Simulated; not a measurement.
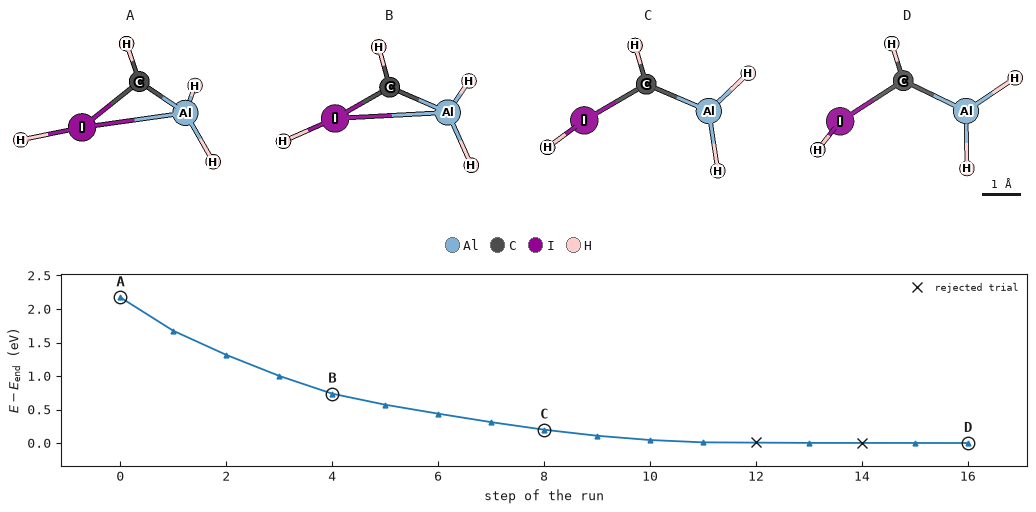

Frames of a relaxation of CH4AlI, marked on the history of the run. A ball-and-stick model, seen at a tilt.

Computed with an electronic-structure code, RKS PBE-D4/def2-SVP.

Input file:
```yaml
crystal:
  periodic: [false, false, false]
  atoms:
    - {symbol: Al, position_ang: [-0.780646, 0.112100, -0.729009]}
    - {symbol: C, position_ang: [0.501745, 0.282951, 0.745432]}
    - {symbol: I, position_ang: [1.287203, -1.649224, 0.057529]}
    - {symbol: H, position_ang: [-2.173852, -0.569631, -0.416170]}
    - {symbol: H, position_ang: [-0.393135, 0.755695, -2.121720]}
    - {symbol: H, position_ang: [0.208656, 0.107663, 1.777707]}
    - {symbol: H, position_ang: [2.279369, -2.997212, 0.355075]}
basis:
  gaussian: {orbitals: def2-SVP}
hamiltonian: {xc: pbe, dispersion: d4}
relax: {f_tol: 0.03, max_steps: 250}
```

Command:
```bash
dft run in.yaml --threads 2 --pin off --events-out ev --progress --plain --max-ram 4352MiB
```

### What happens along the run?

After 14 accepted moves (16 points after the start) the energy has fallen by 2.173 eV. Largest force component: 1.3 eV/Å at the start, 0.017 eV/Å at the end. The line search rejected the trial steps at points 12, 14 of the run, counted from 0. The atom that moves furthest after the best rigid fit is H4 (1.91 Å). Largest moves by element: H 1.91 Å, C 1.06 Å, I 0.66 Å, Al 0.11 Å. Among the contacts that change: Al1–I3 2.828 → 3.403 Å, C2–I3 2.196 → 2.054 Å, Al1–C2 1.962 → 1.896 Å, I3–H7 1.700 → 1.748 Å. Among the angles between lasting bonds that change: C2–I3–H7 148.4° → 112.0°, Al1–C2–I3 85.5° → 118.9°, Al1–C2–H6 121.6° → 133.3°. Cost: 13 s on 2 threads of Intel Xeon 6975P-C (shared host). From step 0 to 4: H7 moves most (0.68 Å), energy −1.437 eV. From step 4 to 8: H4 moves most (0.78 Å), energy −0.537 eV. From step 8 to 16: H4 moves most (0.73 Å), energy −0.199 eV.

```json
{"step": "0", "E − E(0), eV": "0.0000", "largest force component, eV/Å": "1.2700", "note": ""}
{"step": "1", "E − E(0), eV": "-0.4984", "largest force component, eV/Å": "0.6663", "note": ""}
{"step": "2", "E − E(0), eV": "-0.8577", "largest force component, eV/Å": "1.1205", "note": ""}
{"step": "3", "E − E(0), eV": "-1.1715", "largest force component, eV/Å": "1.1111", "note": ""}
{"step": "4", "E − E(0), eV": "-1.4366", "largest force component, eV/Å": "0.6278", "note": ""}
{"step": "5", "E − E(0), eV": "-1.6013", "largest force component, eV/Å": "0.7457", "note": ""}
{"step": "6", "E − E(0), eV": "-1.7349", "largest force component, eV/Å": "0.4859", "note": ""}
{"step": "7", "E − E(0), eV": "-1.8612", "largest force component, eV/Å": "0.3674", "note": ""}
{"step": "8", "E − E(0), eV": "-1.9739", "largest force component, eV/Å": "0.3765", "note": ""}
{"step": "9", "E − E(0), eV": "-2.0644", "largest force component, eV/Å": "0.3224", "note": ""}
{"step": "10", "E − E(0), eV": "-2.1281", "largest force component, eV/Å": "0.2389", "note": ""}
{"step": "11", "E − E(0), eV": "-2.1629", "largest force component, eV/Å": "0.1184", "note": ""}
{"step": "12", "E − E(0), eV": "-2.1628", "largest force component, eV/Å": "0.1708", "note": "rejected"}
{"step": "13", "E − E(0), eV": "-2.1710", "largest force component, eV/Å": "0.0721", "note": ""}
{"step": "14", "E − E(0), eV": "-2.1703", "largest force component, eV/Å": "0.0898", "note": "rejected"}
{"step": "15", "E − E(0), eV": "-2.1719", "largest force component, eV/Å": "0.0231", "note": ""}
{"step": "16", "E − E(0), eV": "-2.1729", "largest force component, eV/Å": "0.0173", "note": ""}
```
